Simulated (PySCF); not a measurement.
## What a change does: NMR shielding calculation on CH₅GeNO₂

System: CH₅GeNO₂, SMILES [NH2][GeH2][C](=O)O.
Method of run A: GIAO PBE0/STO-3G NMR shielding, non-relativistic, gas phase (PySCF 2.14.0).

The geometry comes from this level: PBE0-D3(BJ)/def2-SVP. Text and figures count atoms from 1; the logs count them from 0 in places.

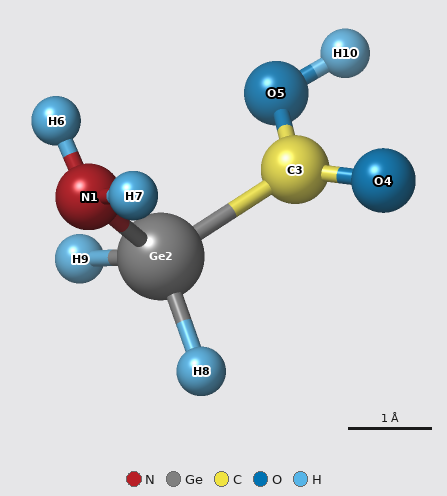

**Figure 1.** The structure (ball-and-stick view, seen at a tilt; atoms are numbered from 1 in the order of the input). Sticks mark near contacts. Bond lengths as drawn: C–Ge 2.00 Å, C–O 1.20 to 1.34 Å, Ge–H 1.53 to 1.54 Å, Ge–N 1.83 Å, H–N 1.02 Å and H–O 0.97 Å.

### Input, run A
```
{"job": {"kind": "nmr", "xc": "PBE0", "basis": "STO-3G", "pop": true}, "charge": 0, "multiplicity": 1}
N     -1.776333     1.093987    -0.324812
Ge    -0.815979    -0.386527     0.163379
C      1.063142     0.079302     0.678845
O      1.383875     0.467744     1.770768
O      1.933293    -0.019665    -0.337916
H     -1.448147     1.563852    -1.164135
H     -1.895301     1.784075     0.412074
H     -1.477096    -0.972167     1.417543
H     -0.809825    -1.355863    -1.028478
H      2.797811     0.273434     0.002754
```

The first line tells a small driver script what to run in PySCF; the rest is the geometry in Å.

Hardware: 1 CPU thread, shared host.

### Output (run A)
```
coarse grid: 40440 points
cycle   1  E = -2295.3932009149  dE = -1.465e+00  |g| = 8.123e-01  |ddm| = 4.076e+00
cycle   2  E = -2295.2776311701  dE =  1.156e-01  |g| = 1.124e+00  |ddm| = 2.362e+00
cycle   3  E = -2295.5852071072  dE = -3.076e-01  |g| = 3.299e-01  |ddm| = 1.503e+00
cycle   4  E = -2295.6164133662  dE = -3.121e-02  |g| = 7.677e-02  |ddm| = 5.018e-01
cycle   5  E = -2295.6182670689  dE = -1.854e-03  |g| = 1.339e-02  |ddm| = 1.095e-01
cycle   6  E = -2295.6183218081  dE = -5.474e-05  |g| = 1.783e-03  |ddm| = 2.057e-02
cycle   7  E = -2295.6183230351  dE = -1.227e-06  |g| = 3.503e-04  |ddm| = 3.829e-03
final grid: 84520 points
cycle   8  E = -2295.6182924504  dE =  4.149e-08  |g| = 5.456e-04  |ddm| = 1.255e-03
cycle   9  E = -2295.6182921664  dE =  2.840e-07  |g| = 1.145e-03  |ddm| = 2.003e-03
cycle  10  E = -2295.6182925395  dE = -3.731e-07  |g| = 4.668e-05  |ddm| = 1.333e-03
cycle  11  E = -2295.6182925403  dE = -7.508e-10  |g| = 8.221e-06  |ddm| = 8.200e-05
converged SCF energy = -2295.6182925403

GIAO shielding tensors (ppm)
atom      isotropic    diamagn.    paramagn.     s11        s22        s33       span
  0 N      338.698     307.618      31.080    293.994    314.989    407.112    113.118
  1 Ge    2062.963    2730.315    -667.352   1940.772   1997.773   2250.343    309.571
  2 C      110.128     259.710    -149.582     25.394    151.894    153.098    127.704
  3 O     -104.397     385.007    -489.404   -521.245   -175.106    383.160    904.405
  4 O      199.773     377.805    -178.032     47.709    266.806    284.802    237.093
  5 H       34.136      30.276       3.861     24.046     30.836     47.527     23.481
  6 H       34.083      30.178       3.904     23.957     30.655     47.637     23.680
  7 H       29.856      31.170      -1.314     24.016     25.553     39.999     15.984
  8 H       29.720      31.309      -1.589     23.843     25.352     39.964     16.120
  9 H       26.733      29.486      -2.753     19.544     26.077     34.577     15.032
```

The input of run B differs as follows (lines with − go, lines with + come):
```diff
-"basis": "STO-3G"
+"basis": "def2-TZVP"
```

What does this change do to the results?

The total energy of run B is 17124.5 kcal/mol lower, which measures the change of settings and not a stability. The HOMO goes from −3.25 to −7.22 eV. The LUMO goes from 3.59 to −0.70 eV. The dipole moment goes from 1.34 to 1.57 D. Of all shieldings, the largest change is that of Ge2, by −583.8 ppm. The SCF takes 12 iterations against 11. The basis functions go from 43 to 202.

### Output (run B)
```
coarse grid: 40440 points
cycle   1  E = -2322.7073256840  dE =  7.642e-02  |g| = 1.149e+00  |ddm| = 2.487e+00
cycle   2  E = -2322.2456097529  dE =  4.617e-01  |g| = 1.963e+00  |ddm| = 1.618e+00
cycle   3  E = -2322.8824817779  dE = -6.369e-01  |g| = 3.812e-01  |ddm| = 1.197e+00
cycle   4  E = -2322.9064736012  dE = -2.399e-02  |g| = 9.172e-02  |ddm| = 2.255e-01
cycle   5  E = -2322.9077216625  dE = -1.248e-03  |g| = 3.460e-02  |ddm| = 6.268e-02
cycle   6  E = -2322.9079278138  dE = -2.062e-04  |g| = 7.056e-03  |ddm| = 2.189e-02
cycle   7  E = -2322.9079364691  dE = -8.655e-06  |g| = 1.521e-03  |ddm| = 5.428e-03
final grid: 84520 points
cycle   8  E = -2322.9079053150  dE =  7.836e-07  |g| = 2.670e-03  |ddm| = 2.656e-03
cycle   9  E = -2322.9079014289  dE =  3.886e-06  |g| = 5.362e-03  |ddm| = 4.168e-03
cycle  10  E = -2322.9079065704  dE = -5.142e-06  |g| = 5.147e-04  |ddm| = 2.767e-03
cycle  11  E = -2322.9079066147  dE = -4.427e-08  |g| = 6.011e-05  |ddm| = 3.098e-04
cycle  12  E = -2322.9079066154  dE = -7.212e-10  |g| = 1.898e-05  |ddm| = 5.121e-05
converged SCF energy = -2322.9079066154

GIAO shielding tensors (ppm)
atom      isotropic    diamagn.    paramagn.     s11        s22        s33       span
  0 N      262.073     313.231     -51.158    240.240    266.342    279.635     39.395
  1 Ge    1479.138    2760.463   -1281.325   1434.175   1448.871   1554.368    120.193
  2 C        1.991     250.525    -248.534   -100.902     28.469     78.406    179.308
  3 O     -141.098     396.529    -537.627   -422.885   -230.453    230.044    652.929
  4 O       98.706     388.460    -289.754    -72.943    125.974    243.087    316.030
  5 H       31.823      30.550       1.273     24.142     28.029     43.300     19.158
  6 H       31.656      30.045       1.611     24.035     27.827     43.107     19.072
  7 H       26.607      28.461      -1.854     20.808     22.026     36.989     16.181
  8 H       26.308      28.508      -2.201     20.339     21.836     36.747     16.408
  9 H       25.699      28.912      -3.212     19.872     24.213     33.014     13.142
```

### The two runs side by side

| quantity | run A | run B |
| --- | --- | --- |
| outcome | converged | converged |
| total energy (hartree) | −2295.618293 | −2322.907907 |
| HOMO (eV) | −3.25 | −7.22 |
| LUMO (eV) | 3.59 | −0.70 |
| dipole moment (D) | 1.34 | 1.57 |
| shielding of N1 (ppm) | 338.7 | 262.1 |
| shielding of Ge2 (ppm) | 2063.0 | 1479.1 |
| shielding of C3 (ppm) | 110.1 | 2.0 |
| shielding of O4 (ppm) | −104.4 | −141.1 |
| shielding of O5 (ppm) | 199.8 | 98.7 |
| shielding of H8 (ppm) | 29.9 | 26.6 |
| shielding of H9 (ppm) | 29.7 | 26.3 |
| SCF iterations | 11 | 12 |
| basis functions | 43 | 202 |
| wall time (shared host) | 5.1 s | 33 s |

For both runs: Spin–orbit coupling is left out, which matters for the heavy atoms.
